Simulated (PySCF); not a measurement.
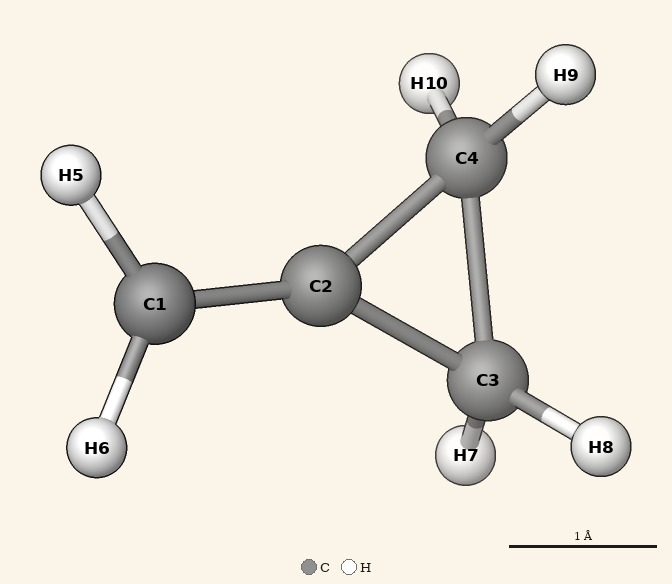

Orthographic view with a scale bar. The computed structure is the end point of a PBE0-D3(BJ)/def2-SVP optimisation. No frequency run is at hand to confirm it as a minimum.

Write Cartesian coordinates in Å in the frame of the picture: x to the right, y up, z towards the viewer, origin at the mean of the atomic positions.

```xyz
10
C4H6
C   -1.44  -0.16   0.85
C   -0.31  -0.03   0.18
C    0.83  -0.68  -0.46
C    0.69   0.84  -0.43
H   -2.02   0.72   1.16
H   -1.84  -1.14   1.12
H    0.68  -1.19  -1.42
H    1.61  -1.13   0.17
H    1.36   1.41   0.21
H    0.43   1.35  -1.37
```

Run time: the PBE0-D3(BJ)/def2-SVP geometry optimisation behind this (10 atoms in its input) needed 8 s (wall time) on one thread of Arm Neoverse V2, with a peak memory of 0.35 GiB. The host was shared, so the time is rough.
